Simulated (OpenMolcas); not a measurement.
## How methods differ on C3H12GaN (SMILES C[Ga-](C)(C)[NH3+])

C3H12GaN: 17 atoms, total charge 0, spin state singlet. SMILES: `C[Ga-](C)(C)[NH3+]`. The shape is that of a PBE0-D4/def2-TZVP optimisation.

```xyz
17

C    -0.7247    0.7673   -1.7810
Ga    0.1555   -0.1566   -0.2471
C     2.0271    0.3651    0.2067
C    -0.4223   -2.0189    0.1762
N    -0.8701    0.8764    1.3821
H    -0.3378    0.3828   -2.7293
H    -0.5388    1.8457   -1.7769
H    -1.8075    0.6098   -1.7933
H     2.3287    0.0071    1.1959
H     2.7277   -0.0673   -0.5138
H     2.1733    1.4493    0.1793
H    -0.0829   -2.3434    1.1646
H    -0.0021   -2.7216   -0.5495
H    -1.5097   -2.1345    0.1360
H    -0.5543    0.5317    2.2812
H    -1.8718    0.7340    1.3236
H    -0.6903    1.8731    1.3453
```

Each level gives the dipole moment (D). The values are calculated.

```
                              level             kind     program  value (D)  CPU time
    HF/6-31G* (spherical functions)     Hartree–Fock  OpenMolcas       4.70      22 s
revPBE/6-31G* (spherical functions)              GGA  OpenMolcas       4.61   1.8 min
  TPSS/6-31G* (spherical functions)         meta-GGA  OpenMolcas       4.66   2.2 min
r2SCAN/6-31G* (spherical functions)         meta-GGA  OpenMolcas       4.65   2.2 min
 B3LYP/6-31G* (spherical functions)    global hybrid  OpenMolcas       4.64   1.7 min
M06-2X/6-31G* (spherical functions)  hybrid meta-GGA  OpenMolcas       4.70   2.4 min
  PBE0/6-31G* (spherical functions)    global hybrid  OpenMolcas       4.64   1.8 min
 B3LYP/6-31G* (Cartesian functions)    global hybrid  OpenMolcas       4.63   1.8 min
```

All-electron rows without a relativistic Hamiltonian named are non-relativistic. The values span 4.61 to 4.70 D. Magnitudes only. Times are those of the runs behind each value, whatever else they computed, on shared processors: orders of magnitude only.

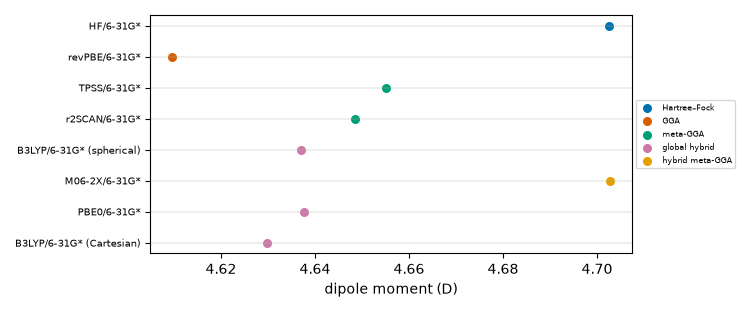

The values of the table, level by level.

Time and hardware: 8 timed runs behind this (inputs of 17 atoms) took 23 s to 2.4 min of wall time each (median 1.8 min), on one thread of Arm Neoverse V2. Launch command of the longest: `pymolcas run.input > run.log`. The hosts were shared with other jobs.
